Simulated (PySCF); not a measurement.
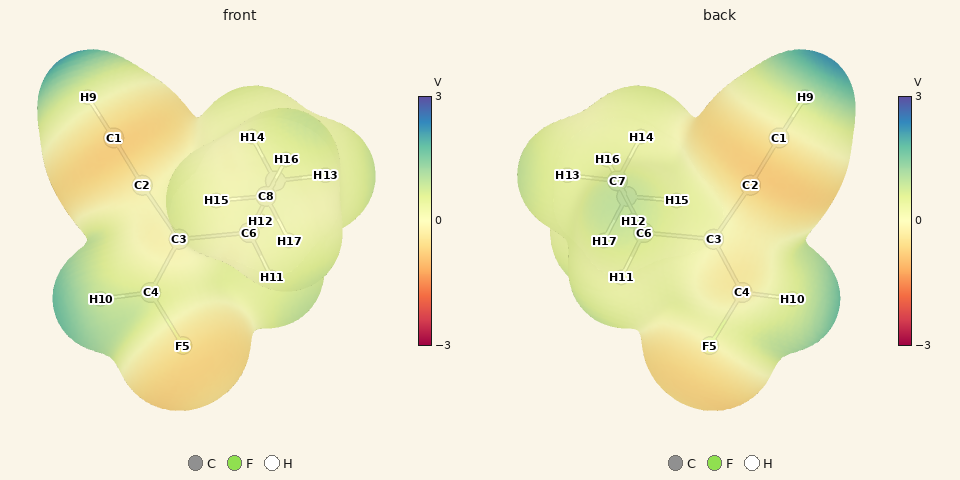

*C₇H₉F (SMILES C#C/C(=C/F)CCC). The molecular electrostatic potential painted on the density surface at 0.004 e/bohr³, seen from the front and from behind; red is negative and blue positive.*

Geometry: GFN2-xTB.

Method: PBE0/pcSseg-1, SCF density, gas phase, non-relativistic in PySCF.

```yaml
atoms:
  - { symbol: C, position_ang: [-1.7986, 2.2560, -0.3148] }
  - { symbol: C, position_ang: [-1.4979, 1.0957, -0.2473] }
  - { symbol: C, position_ang: [-1.0815, -0.2565, -0.2141] }
  - { symbol: C, position_ang: [-1.8111, -1.1435, 0.4583] }
  - { symbol: F, position_ang: [-1.4742, -2.4446, 0.5218] }
  - { symbol: C, position_ang: [0.1796, -0.6023, -0.9568] }
  - { symbol: C, position_ang: [1.3762, 0.2124, -0.4571] }
  - { symbol: C, position_ang: [1.7129, -0.1027, 0.9950] }
  - { symbol: H, position_ang: [-2.0818, 3.2648, -0.3631] }
  - { symbol: H, position_ang: [-2.7210, -0.9290, 0.9988] }
  - { symbol: H, position_ang: [0.3814, -1.6684, -0.8410] }
  - { symbol: H, position_ang: [0.0252, -0.3923, -2.0190] }
  - { symbol: H, position_ang: [2.2391, -0.0114, -1.0881] }
  - { symbol: H, position_ang: [1.1506, 1.2763, -0.5583] }
  - { symbol: H, position_ang: [0.8775, 0.1484, 1.6454] }
  - { symbol: H, position_ang: [2.5799, 0.4701, 1.3157] }
  - { symbol: H, position_ang: [1.9367, -1.1609, 1.1147] }
```

Which sites attract a positive test charge, and which a negative one?

A positive charge is drawn to the negative regions and a negative charge to the positive ones. The most negative region (about −0.8 V) lies over C1 and C2, the most positive (about +2.1 V) over H9.

The PBE0/pcSseg-1 NMR shielding run behind this (17 atoms in its input) needed 33 s of wall time on one thread of Arm Neoverse V1, with a peak memory of 0.87 GiB. The host was shared with other jobs.
